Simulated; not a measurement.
**CSO: geometry relaxation (part 1 of 2)**

- system: CSO (3 atoms in the cell)
- method: DFT LDA, scalar-relativistic, plane waves, PAW, no spin polarisation

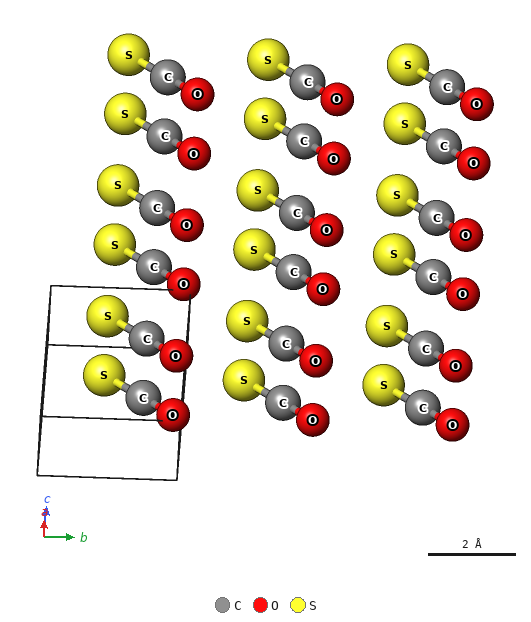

*The input geometry (ball-and-stick view of the cell of the calculation, repeated 2 × 3 × 3, seen at an oblique angle).*

Near neighbours in the crystal (not all of them lie inside the picture): C has 1 O at 1.16 Å and 1 S at 1.53 Å; O has 1 C at 1.16 Å; S has 1 C at 1.53 Å.

### The input
```yaml
crystal:
  lattice:
    - [2.1882746591, -2.3915044383, 0.3185555696]
    - [2.1882746591, 2.3915044383, 0.3185555696]
    - [-0.1062462717, 0.0, 3.2469821545]
  atoms:
    - { symbol: C, position: [0.7210493551, 0.7210493551, 0.294998229] }
    - { symbol: O, position: [0.9456139884, 0.9456139884, 0.0707934362] }
    - { symbol: S, position: [0.4253366565, 0.4253366565, 0.5902083348] }
basis:
  ecutwfc: 420
kpoints:
  mp_grid: { grid: [8, 8, 8] }
hamiltonian:
  xc: lda
scf:
  occupations: { method: fixed }
output:
  forces: true
  stress: true
  eigenvalues: true
relax:
  adjacent_minimum: "off"
  f_tol: 0.002
  max_steps: 60
  cell: { stress_tol: 0.02, p_target: 20.0 }
```

Machine: 2 threads of Intel Xeon @ 2.50GHz (Skylake/Cascade Lake), 189 GiB of memory available, shared host.

Run as:
```bash
dft run input.yaml --threads 2 --pin off --max-ram 5120MiB --backend cpu --events-out ev --progress --plain --runs-dir out
```

### Log
```
Engine: dft, x86_64-unknown-linux-gnu
Pseudopotentials: kind: paw
Pseudopotential: C, paw, valence charge 4, recommended cutoff 420 eV (normal), C.paw
Pseudopotential: O, paw, valence charge 6, recommended cutoff 420 eV (normal), O.paw
Pseudopotential: S, paw, valence charge 6, recommended cutoff 420 eV (normal), S.paw
Functional definition: SPW92
  exchange = slater_x
  correlation = pw_c
Crystal: 3 atoms, lattice volume = 34.147 Å³
Basis set: ecut = 420 eV, 689 PW (Γ)
Bands: 12, of which v1, the nominal top of the filled ones, is band 8 counted from 1 (7 counted from 0)
Symmetry: 2 space group operations
Space group: Cm (ITA 8), of the structure as read, at distance tolerance 3.2e-5 Å
k-points: 150 of 512 (time reversal used)
Non-local potential: C, projectors of the file, l = 0: 2, l = 1: 2, l = 2: 1
Non-local potential: O, projectors of the file, l = 0: 2, l = 1: 2, l = 2: 1
Non-local potential: S, projectors of the file, l = 0: 2, l = 1: 2, l = 2: 2
PAW form: soft (Blöchl's): semilocal exchange-correlation on the pseudo side does not see the compensation charge
PAW frozen core: C, regenerated for the run's functional, and the local potential with it (the file was generated under x = pbe(κ = 0.804, μ = 0.2195149727645171), c = pbe(β = 0.06672455060314922))
PAW frozen core: O, regenerated for the run's functional, and the local potential with it (the file was generated under x = pbe(κ = 0.804, μ = 0.2195149727645171), c = pbe(β = 0.06672455060314922))
PAW frozen core: S, regenerated for the run's functional, and the local potential with it (the file was generated under x = pbe(κ = 0.804, μ = 0.2195149727645171), c = pbe(β = 0.06672455060314922))
PAW one-centre angular grid: C, 110 points (default); XC on 64 Gauss nodes
PAW one-centre angular grid: O, 110 points (default); XC on 64 Gauss nodes
PAW one-centre angular grid: S, 110 points (default); XC on 64 Gauss nodes
Initial density: superposition of atomic densities (neutral atoms: chi_scale 0, normalization atom), corrected by the library's trained network
Initial wavefunctions: pseudopotential atomic-orbital guess
Functional: x = slater, c = lda
SCF iter   1: F=—  HF=-1665.570386 eV  |F-HF|=—  |Δ(HF+E_count)|=         —  Δρ=1.51e-2  dr2=6.33e-2  ethr=1.77e-3  ⟨swp⟩=5.0  Hψ=10315  notcnv=0  defer=290
preconditioner: auto → none  [insulator: Δε(μ)=2.732 eV  Ē_g=14.543 eV  n_scr=6 (ndim 8)  ℏωp=25.4 eV  f_vac=0.000  ε∞_Penn≈4.1]
SCF iter   2: F=—  HF=-1665.564691 eV  |F-HF|=—  |Δ(HF+E_count)|=   5.70e-3  Δρ=1.22e-2  dr2=4.31e-2  ethr=3.96e-4  ⟨swp⟩=2.0  Hψ=4468  notcnv=0  defer=300
SCF iter   3: F=—  HF=-1665.554404 eV  |F-HF|=—  |Δ(HF+E_count)|=   1.03e-2  Δρ=2.88e-3  dr2=1.12e-3  ethr=2.69e-4  ⟨swp⟩=2.2  Hψ=3081  notcnv=0  defer=292
SCF iter   4: F=—  HF=-1665.554104 eV  |F-HF|=—  |Δ(HF+E_count)|=   3.00e-4  Δρ=1.04e-3  dr2=3.49e-4  ethr=6.98e-6  ⟨swp⟩=2.5  Hψ=2931  notcnv=0  defer=300
SCF iter   5: F=—  HF=-1665.554018 eV  |F-HF|=—  |Δ(HF+E_count)|=   8.58e-5  Δρ=1.73e-4  dr2=1.02e-5  ethr=2.18e-6  ⟨swp⟩=2.7  Hψ=2962  notcnv=0  defer=252
SCF iter   6: F=—  HF=-1665.554015 eV  |F-HF|=—  |Δ(HF+E_count)|=   2.71e-6  Δρ=5.96e-5  dr2=4.32e-7  ethr=6.35e-8  ⟨swp⟩=2.1  Hψ=2846  notcnv=0
SCF iter   7: F=-1665.554015 eV  HF=-1665.554015 eV  |F-HF|=2.87e-8  |Δ(HF+E_count)|=   1.07e-7  Δρ=9.45e-6  dr2=3.62e-8  ethr=6.25e-10  ⟨swp⟩=7.0  Hψ=10502  notcnv=0
SCF 1 converged in 7 iterations: F = -1665.554015 eV  dr2 = 3.62e-8
  greatest PAW one-centre occupation: 0.882 electrons in one spin orbital (limit 2), on the O atom at site 1 (counted from 0), in its partial waves of l = 0
relax step   1: F+E_penalty+E_count = -1665.55401503 eV  Δ(F+E_penalty+E_count) = +0.000e0 eV  max|allowed force component| = 6.320e-3 eV/Å  Δτ_max = 0.0000 Å  P = +20.048 GPa  Ω = 34.147 Å³  (7 SCF iters, dr2 threshold 1.00e-7 eV, accepted)
Crystal: 3 atoms, lattice volume = 34.153 Å³
Initial density: handed on by an earlier stage of this run
Initial wavefunctions: those handed on with the density
iter 1 solved again at ethr=1.54e-8 eV; its pass at ethr=3.10e-3 eV (dr2=2.47e-6 eV) is discarded
SCF iter   1: F=—  HF=-1665.554855 eV  |F-HF|=—  |Δ(HF+E_count)|=         —  Δρ=1.29e-4  dr2=2.21e-6  ethr=1.54e-8  ⟨swp⟩=3.1  Hψ=11886  notcnv=0  defer=293
preconditioner: auto → none  [insulator: Δε(μ)=2.723 eV  Ē_g=14.592 eV  n_scr=6 (ndim 8)  ℏωp=25.4 eV  f_vac=0.000  ε∞_Penn≈4.0]
SCF iter   2: F=—  HF=-1665.554854 eV  |F-HF|=—  |Δ(HF+E_count)|=   3.67e-7  Δρ=6.18e-5  dr2=4.83e-7  ethr=1.38e-8  ⟨swp⟩=2.1  Hψ=2843  notcnv=0  defer=292
SCF iter   3: F=—  HF=-1665.554854 eV  |F-HF|=—  |Δ(HF+E_count)|=   2.24e-8  Δρ=3.48e-5  dr2=3.50e-7  ethr=3.02e-9  ⟨swp⟩=2.6  Hψ=2867  notcnv=0  defer=292
SCF iter   4: F=-1665.554854 eV  HF=-1665.554854 eV  |F-HF|=8.04e-9  |Δ(HF+E_count)|=   6.94e-8  Δρ=7.87e-6  dr2=1.26e-8  ethr=3.99e-10  ⟨swp⟩=5.7  Hψ=11237  notcnv=0
SCF 2 converged in 4 iterations: F = -1665.554854 eV  dr2 = 1.26e-8
relax step   2: F+E_penalty+E_count = -1665.55485441 eV  Δ(F+E_penalty+E_count) = -8.394e-4 eV  max|allowed force component| = 5.874e-3 eV/Å  Δτ_max = 0.0005 Å  P = +20.007 GPa  Ω = 34.153 Å³  energy of the carried Pulay correction = -3.003e-5 eV  (4 SCF iters, dr2 threshold 6.39e-8 eV, accepted)
iter 1 solved again at ethr=9.49e-9 eV; its pass at ethr=3.10e-3 eV (dr2=1.52e-6 eV) is discarded
SCF iter   1: F=—  HF=-1665.554859 eV  |F-HF|=—  |Δ(HF+E_count)|=         —  Δρ=1.10e-4  dr2=1.72e-6  ethr=9.49e-9  ⟨swp⟩=3.0  Hψ=11461  notcnv=0  defer=4
preconditioner: auto → none  [insulator: Δε(μ)=2.729 eV  Ē_g=14.591 eV  n_scr=6 (ndim 8)  ℏωp=25.4 eV  f_vac=0.000  ε∞_Penn≈4.0]
SCF iter   2: F=—  HF=-1665.554858 eV  |F-HF|=—  |Δ(HF+E_count)|=   5.17e-7  Δρ=4.78e-5  dr2=2.44e-7  ethr=9.49e-9  ⟨swp⟩=2.0  Hψ=2849  notcnv=0  defer=4
SCF iter   3: F=—  HF=-1665.554858 eV  |F-HF|=—  |Δ(HF+E_count)|=   3.05e-8  Δρ=1.76e-5  dr2=9.31e-8  ethr=1.53e-9  ⟨swp⟩=2.5  Hψ=3052  notcnv=0  defer=4
SCF iter   4: F=—  HF=-1665.554858 eV  |F-HF|=—  |Δ(HF+E_count)|=   1.73e-8  Δρ=7.99e-6  dr2=1.56e-8  ethr=5.82e-10  ⟨swp⟩=2.5  Hψ=2926  notcnv=0  defer=4
SCF iter   5: F=-1665.554858 eV  HF=-1665.554858 eV  |F-HF|=5.37e-10  |Δ(HF+E_count)|=   3.11e-9  Δρ=1.92e-6  dr2=8.03e-10  ethr=2.08e-11  ⟨swp⟩=7.0  Hψ=9899  notcnv=0
SCF 3 converged in 5 iterations: F = -1665.554858 eV  dr2 = 8.03e-10
relax step   3: F+E_penalty+E_count = -1665.55485832 eV  Δ(F+E_penalty+E_count) = -3.913e-6 eV  max|allowed force component| = 3.672e-3 eV/Å  Δτ_max = 0.0007 Å  P = +20.002 GPa  Ω = 34.153 Å³  energy of the carried Pulay correction = -3.000e-5 eV  (5 SCF iters, dr2 threshold 3.33e-9 eV, accepted)
iter 1 solved again at ethr=1.21e-9 eV; its pass at ethr=3.10e-3 eV (dr2=1.94e-7 eV) is discarded
SCF iter   1: F=—  HF=-1665.554833 eV  |F-HF|=—  |Δ(HF+E_count)|=         —  Δρ=3.59e-5  dr2=1.86e-7  ethr=1.21e-9  ⟨swp⟩=3.0  Hψ=11537  notcnv=0
preconditioner: auto → none  [insulator: Δε(μ)=2.730 eV  Ē_g=14.592 eV  n_scr=6 (ndim 8)  ℏωp=25.4 eV  f_vac=0.000  ε∞_Penn≈4.0]
SCF iter   2: F=—  HF=-1665.554833 eV  |F-HF|=—  |Δ(HF+E_count)|=   3.67e-8  Δρ=1.69e-5  dr2=3.80e-8  ethr=1.16e-9  ⟨swp⟩=2.0  Hψ=2834  notcnv=0
SCF iter   3: F=—  HF=-1665.554833 eV  |F-HF|=—  |Δ(HF+E_count)|=  3.51e-10  Δρ=8.43e-6  dr2=2.30e-8  ethr=2.37e-10  ⟨swp⟩=2.6  Hψ=2947  notcnv=0
SCF iter   4: F=-1665.554833 eV  HF=-1665.554833 eV  |F-HF|=2.54e-10  |Δ(HF+E_count)|=   4.94e-9  Δρ=1.86e-6  dr2=5.19e-10  ethr=5.27e-12  ⟨swp⟩=5.2  Hψ=10951  notcnv=0
SCF 4 converged in 4 iterations: F = -1665.554833 eV  dr2 = 5.19e-10
relax step   4: F+E_penalty+E_count = -1665.55483298 eV  Δ(F+E_penalty+E_count) = +2.534e-5 eV  max|allowed force component| = 1.852e-3 eV/Å  Δτ_max = 0.0001 Å  P = +20.002 GPa  Ω = 34.153 Å³  energy of the carried Pulay correction = -2.903e-5 eV  (4 SCF iters, dr2 threshold 8.43e-10 eV, accepted)
Initial wavefunctions: pseudopotential atomic-orbital guess (no wavefunctions were taken with the density)
iter 1 solved again at ethr=1.36e-6 eV; its pass at ethr=3.10e-3 eV (dr2=2.17e-4 eV) is discarded
SCF iter   1: F=—  HF=-1665.554872 eV  |F-HF|=—  |Δ(HF+E_count)|=         —  Δρ=2.54e-5  dr2=1.64e-8  ethr=1.36e-6  ⟨swp⟩=3.2  Hψ=15408  notcnv=0  defer=300
eigensolver tolerance schedule: the retry pair's looser diagonalisation over-reported the residual by 13239.00 of it (diagonalisation noise at an unbounded share of the residual, at the tolerance the schedule requests for it); recorded, not acted on — ethr = c·dr2/N_el stays at c = 1.0e-1
SCF iter   2: F=—  HF=-1665.554873 eV  |F-HF|=—  |Δ(HF+E_count)|=   1.84e-7  Δρ=1.33e-5  dr2=1.01e-8  ethr=1.03e-10  ⟨swp⟩=3.3  Hψ=4101  notcnv=0  defer=287
SCF iter   3: F=—  HF=-1665.554873 eV  |F-HF|=—  |Δ(HF+E_count)|=   1.71e-8  Δρ=7.95e-6  dr2=2.54e-9  ethr=6.34e-11  ⟨swp⟩=2.5  Hψ=3048  notcnv=0  defer=287
SCF iter   4: F=—  HF=-1665.554873 eV  |F-HF|=—  |Δ(HF+E_count)|=   8.83e-9  Δρ=3.38e-6  dr2=3.48e-10  ethr=1.59e-11  ⟨swp⟩=2.8  Hψ=3085  notcnv=0  defer=287
SCF iter   5: F=—  HF=-1665.554873 eV  |F-HF|=—  |Δ(HF+E_count)|=   1.97e-9  Δρ=1.22e-6  dr2=1.28e-10  ethr=2.17e-12  ⟨swp⟩=2.8  Hψ=2973  notcnv=0  defer=287
SCF iter   6: F=—  HF=-1665.554873 eV  |F-HF|=—  |Δ(HF+E_count)|=  2.17e-10  Δρ=4.29e-7  dr2=3.01e-11  ethr=1.00e-12  ⟨swp⟩=1.1  Hψ=1882  notcnv=0  defer=287
SCF iter   7: F=-1665.554873 eV  HF=-1665.554873 eV  |F-HF|=0.00e0  |Δ(HF+E_count)|=  1.59e-12  Δρ=7.77e-8  dr2=8.30e-13  ethr=1.00e-12  ⟨swp⟩=8.5  Hψ=12216  notcnv=0
SCF 5 converged in 7 iterations: F = -1665.554873 eV  dr2 = 8.30e-13
relax step   5: F+E_penalty+E_count = -1665.55487264 eV  Δ(F+E_penalty+E_count) = -3.966e-5 eV  max|allowed force component| = 1.824e-3 eV/Å  Δτ_max = 0.0000 Å  P = +20.004 GPa  Ω = 34.153 Å³  stress off target by 1.24e-1 GPa  SCF on the basis re-selected at this cell (its energy is not comparable with the rows above)  (7 SCF iters)
basis re-selected at this cell: Δ(F+E_penalty+E_count) = -3.966e-5 eV, ΔP = +0.001 GPa vs the last step (what re-selecting the basis moved, of the pressure what is left beyond the Pulay correction that the steps carried, after the strain that the cell walked since its last selection, with what the two solves' SCF thresholds leave and, on support functions, any second-order correction that the steps lacked; it is no measure of the basis error at this ecutwfc). This SCF's stress stands 1.24e-1 GPa from its target on what of the cell is left free (relax.cell.stress_tol is 2.00e-2 GPa) and its largest allowed force component is 1.82e-3 eV/Å (relax.f_tol is 2.00e-3 eV/Å): not within both, so this SCF does not close the relaxation
Crystal: 3 atoms, lattice volume = 34.163 Å³
iter 1 solved again at ethr=2.29e-8 eV; its pass at ethr=3.10e-3 eV (dr2=3.66e-6 eV) is discarded
SCF iter   1: F=—  HF=-1665.556070 eV  |F-HF|=—  |Δ(HF+E_count)|=         —  Δρ=1.30e-4  dr2=3.33e-6  ethr=2.29e-8  ⟨swp⟩=3.0  Hψ=11285  notcnv=0  defer=10
preconditioner: auto → none  [insulator: Δε(μ)=2.731 eV  Ē_g=14.592 eV  n_scr=6 (ndim 8)  ℏωp=25.4 eV  f_vac=0.000  ε∞_Penn≈4.0]
SCF iter   2: F=—  HF=-1665.556070 eV  |F-HF|=—  |Δ(HF+E_count)|=   4.11e-7  Δρ=6.72e-5  dr2=1.53e-6  ethr=2.08e-8  ⟨swp⟩=2.2  Hψ=2807  notcnv=0  defer=11
SCF iter   3: F=—  HF=-1665.556070 eV  |F-HF|=—  |Δ(HF+E_count)|=   3.36e-7  Δρ=3.89e-5  dr2=1.24e-7  ethr=9.54e-9  ⟨swp⟩=2.3  Hψ=2829  notcnv=0  defer=10
SCF iter   4: F=—  HF=-1665.556070 eV  |F-HF|=—  |Δ(HF+E_count)|=   2.57e-9  Δρ=1.47e-5  dr2=5.93e-8  ethr=2.39e-10  ⟨swp⟩=7.1  Hψ=10281  notcnv=0
SCF iter   5: F=-1665.556070 eV  HF=-1665.556070 eV  |F-HF|=8.69e-11  |Δ(HF+E_count)|=   1.27e-8  Δρ=2.26e-6  dr2=5.80e-10  ethr=2.39e-10  ⟨swp⟩=4.1  Hψ=5945  notcnv=0
SCF 6 converged in 5 iterations: F = -1665.556070 eV  dr2 = 5.80e-10
```

Timing: the LDA cell relaxation behind this (3 atoms in its input) took 68 s of wall time on 2 threads of Intel Xeon at 2.5 GHz (Skylake/Cascade Lake). The machine was shared with other jobs. The program was a development build.
